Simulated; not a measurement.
Run report: ScPt, single-point calculation

The run: single-point calculation of ScPt (2 atoms in the cell). Method and program: DFT PBEsol, scalar-relativistic, plane waves, PAW, no spin polarisation.

It belongs to a series of runs on one base structure; here: volume 17.380 Å³/atom. Figures and captions count atoms from 1; the log counts them from 0 in places.

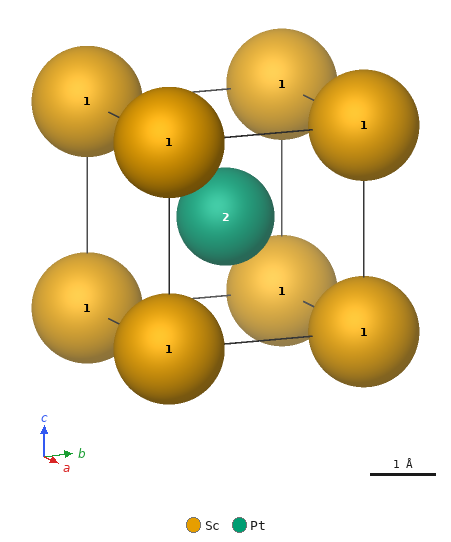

Figure 1. The structure (spheres-only view of the cell of the calculation, seen slightly off an axis; atoms are numbered from 1 in the order of the input). An atom can appear more than once, as a periodic image.

Key numbers

| quantity | value |
| --- | --- |
| outcome | converged |
| space group (tolerance 0.01 Å) | Pm-3m (221) |
| electrons treated | 29 |
| free energy | −14497.5868 eV |
| Fermi energy | 17.212 eV |
| gap on the k-point mesh | none (metallic) |
| pressure | −0.32 GPa |
| largest force (length of the vector) | under 0.001 eV/Å |
| hardware | 4 threads of Arm Neoverse V2, 24 GiB of memory available, shared host |
| wall time | 0.62 s (CPU time 1.8 s) |
| peak memory | 0.34 GiB |

Spin–orbit coupling is left out, which matters for Pt.

The input
```yaml
crystal:
  lattice:
    - [3.2635420294, 0.0, 0.0]
    - [0.0, 3.2635420294, 0.0]
    - [0.0, 0.0, 3.2635420294]
  atoms:
    - { symbol: Sc, position: [0.0, 0.0, 0.0] }
    - { symbol: Pt, position: [0.5, 0.5, 0.5] }
basis:
  ecutwfc: 420
  ecutrho_ratio: 4
kpoints:
  mp_grid: { grid: [10, 10, 10] }
hamiltonian:
  xc: pbesol
scf:
  occupations: { method: gaussian, width: 0.05 }
output:
  forces: true
  stress: true
  eigenvalues: true
```

Launch command:
```bash
dft run input.yaml --threads 4 --pin off --max-ram 8192MiB --backend cpu --events-out ev --progress --plain --runs-dir out
```

The program's output
```
Engine: dft, aarch64-unknown-linux-gnu
Pseudopotentials: kind: paw
Pseudopotential: Sc, paw, valence charge 11, recommended cutoff 420 eV (normal), Sc.paw
Pseudopotential: Pt, paw, valence charge 18, recommended cutoff 420 eV (normal), Pt.paw
Functional definition: PBEsol
  exchange = pbesol_x
  correlation = pbesol_c
Crystal: 2 atoms, lattice volume = 34.759 Å³
Basis set: ecut = 420 eV, 691 PW (Γ), exchange–correlation on 48×48×48 points (8 copies of the dense FFT grid, shifted against one another)
Bands: 19, of which v1, the nominal top of the filled ones, is band 15 counted from 1 (14 counted from 0)
Symmetry: 48 space group operations
Space group: Pm-3m (ITA 221), of the structure as read, at distance tolerance 3.3e-5 Å
k-points: 56 of 1000
Non-local potential: Sc, projectors of the file, l = 0: 3, l = 1: 2, l = 2: 3, l = 3: 1
Non-local potential: Pt, projectors of the file, l = 0: 3, l = 1: 2, l = 2: 2, l = 3: 1
PAW form: soft (Blöchl's): semilocal exchange-correlation on the pseudo side does not see the compensation charge
PAW frozen core: Sc, regenerated for the run's functional, and the local potential with it (the file was generated under x = pbe(κ = 0.804, μ = 0.2195149727645171), c = pbe(β = 0.06672455060314922))
PAW frozen core: Pt, regenerated for the run's functional, and the local potential with it (the file was generated under x = pbe(κ = 0.804, μ = 0.2195149727645171), c = pbe(β = 0.06672455060314922))
PAW one-centre angular grid: Sc, 590 points (default); XC on 64 Gauss nodes
PAW one-centre angular grid: Pt, 590 points (default); XC on 64 Gauss nodes
Initial density: superposition of atomic densities (neutral atoms: chi_scale 0, normalization atom), corrected by the library's trained network
Initial wavefunctions: pseudopotential atomic-orbital guess
Functional: x = pbesol(κ = 0.804, μ = 0.12345679012345678), c = pbesol(β = 0.046)
SCF iter   1: F=—  HF=-14497.592934 eV  |F-HF|=—  |Δ(HF+E_count)|=         —  Δρ=7.76e-3  dr2=2.42e-2  ethr=1.77e-3  ⟨swp⟩=4.3  Hψ=4190  notcnv=0
preconditioner: auto → none  [metal: Δε(μ)=0.045 eV  Ē_g=5.646 eV  σ=0.050 eV  W_gap=0.42  n_scr=6 (ndim 8)  ℏωp=22.7 eV  f_vac=0.000  D(μ)=1.37/eV (n_scr^D=6)  sad-step TF]
SCF iter   2: F=—  HF=-14497.588429 eV  |F-HF|=—  |Δ(HF+E_count)|=   4.51e-3  Δρ=3.98e-3  dr2=6.66e-3  ethr=8.35e-5  ⟨swp⟩=2.0  Hψ=1729  notcnv=0  defer=22
SCF iter   3: F=—  HF=-14497.586760 eV  |F-HF|=—  |Δ(HF+E_count)|=   1.67e-3  Δρ=3.61e-4  dr2=3.76e-5  ethr=2.30e-5  ⟨swp⟩=2.0  Hψ=1605  notcnv=0  defer=22
SCF iter   4: F=—  HF=-14497.586770 eV  |F-HF|=—  |Δ(HF+E_count)|=   1.06e-5  Δρ=1.95e-5  dr2=1.05e-7  ethr=1.30e-7  ⟨swp⟩=2.4  Hψ=1591  notcnv=0  defer=22
iter 5 did not close the SCF: its close was put off for the readings that it lacked (scf_convergence_deferred on its scf_iter line)
SCF iter   5: F=-14497.586771 eV  HF=-14497.586771 eV  |F-HF|=1.74e-9  |Δ(HF+E_count)|=   7.23e-8  Δρ=3.25e-6  dr2=3.33e-9  ethr=3.62e-10  ⟨swp⟩=2.1  Hψ=1805  notcnv=0  defer=22
SCF iter   6: F=-14497.586771 eV  HF=-14497.586771 eV  |F-HF|=8.00e-11  |Δ(HF+E_count)|=  4.95e-10  Δρ=4.54e-7  dr2=8.84e-11  ethr=1.15e-11  ⟨swp⟩=3.1  Hψ=3265  notcnv=0
SCF 1 converged in 6 iterations: F = -14497.586771 eV  dr2 = 8.84e-11
  greatest PAW one-centre occupation: 1.000 electrons in one spin orbital (limit 2), on the Pt atom at site 1 (counted from 0), in its partial waves of l = 0
```

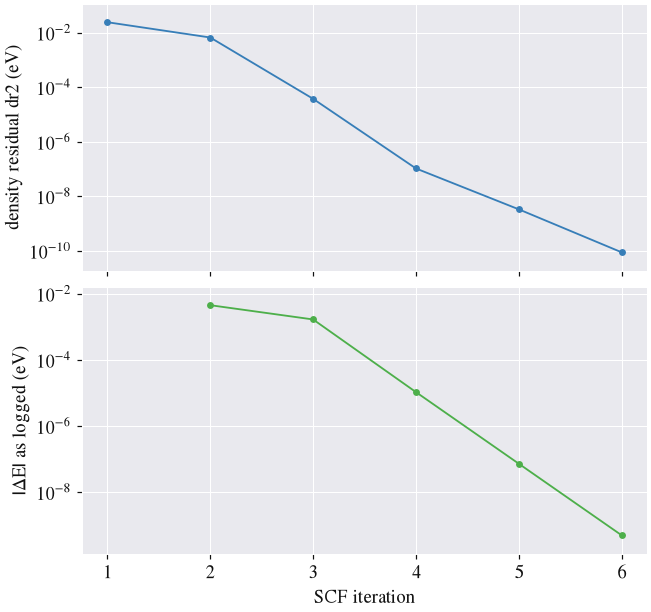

Figure 2. Convergence of the self-consistent field: density residual dr2 and size of the energy change against the SCF iteration. The residual falls at every step.

```
SCF converged after 6 iterations
Free energy (F): -14497.586771 eV
Harris-Foulkes:  -14497.586771 eV  (|F-HF|=8.00e-11)
Internal energy: -14497.584896 eV  (E = F + TS)
E sigma→0 (E₀):  -14497.585833 eV
Entropy (-TS):   -0.001875 eV (-0.937 meV/atom)
Fermi energy:    17.212361 eV
--- Per-component energies (eV) ---
  E_band       = -332.404187
  E_kinetic    = 901.833448
  E_local      = -2491.135184  (includes V_loc(G=0)·N_el)
  E_nonlocal   = 284.539073
  E_hartree    = 906.863322
  E_xc         = -365.766751
  E_vxc        = -433.693033  (∫ρ·V_xc dr)
  E_paw        = -10248.275753  (= ΣΔE_a)
  E_vpaw       = -407.675744  (= ΣTr[D̂ρ^β])
  E_aug_tail   = 0.000187  (compensation charges beyond the density's cutoff)
  E_ewald      = -3486.059244
  E_core_change = 0.416006  (= ΣΔE_core)
  E_smearing   = -0.001875  (= −TS)
  E_closure    = -0.000000  (closes the sum)
  Σ components = -14497.586771   (vs F -14497.586771, Δ=0.00e0)
--- Forces (eV/Å), atoms counted from 1 ---
  atom   1  Sc    -0.00000000    -0.00000000     0.00000000
  atom   2  Pt     0.00000000    -0.00000000    -0.00000000
  max |Σ_I F_I| component: 8.41e-30 eV/Å
--- Stress (GPa, compression-positive) ---
       -0.316743      -0.000000       0.000000
        0.000000      -0.316743       0.000000
        0.000000       0.000000      -0.316743
  P = ⅓ Tr σ = -0.3167 GPa (-3.167 kbar)
--- Band table (eV; the first three rows and the last of 56) ---
  k-point 0: bands = ["-81.5216", "-35.6875", "-35.6875", "-35.6875", "-32.4165", "-11.0339", "-11.0339", "-11.0339", "9.0045", "11.8930", "11.8930", "14.3189", "14.3189", "14.3189", "18.6458", "18.6458", "20.6833", "20.6833", "20.6833"]
  k-point 1: bands = ["-81.5215", "-35.6918", "-35.6872", "-35.6872", "-32.4134", "-11.0585", "-11.0328", "-11.0328", "9.1886", "11.9591", "12.0101", "14.2779", "14.2779", "14.3540", "18.5049", "18.6774", "20.3038", "20.3038", "20.6126"]
  k-point 2: bands = ["-81.5213", "-35.7030", "-35.6863", "-35.6863", "-32.4055", "-11.1223", "-11.0300", "-11.0300", "9.7119", "12.1442", "12.3371", "14.1739", "14.1739", "14.4492", "18.1279", "18.6471", "19.5848", "19.5848", "20.4252"]
  k-point 55: bands = ["-81.5190", "-35.7186", "-35.7186", "-35.7186", "-32.3526", "-11.2246", "-11.2246", "-11.2246", "12.8141", "12.8141", "12.8141", "15.6338", "15.6338", "15.7449", "15.7449", "15.7449", "20.2522", "20.9138", "20.9138"]
```
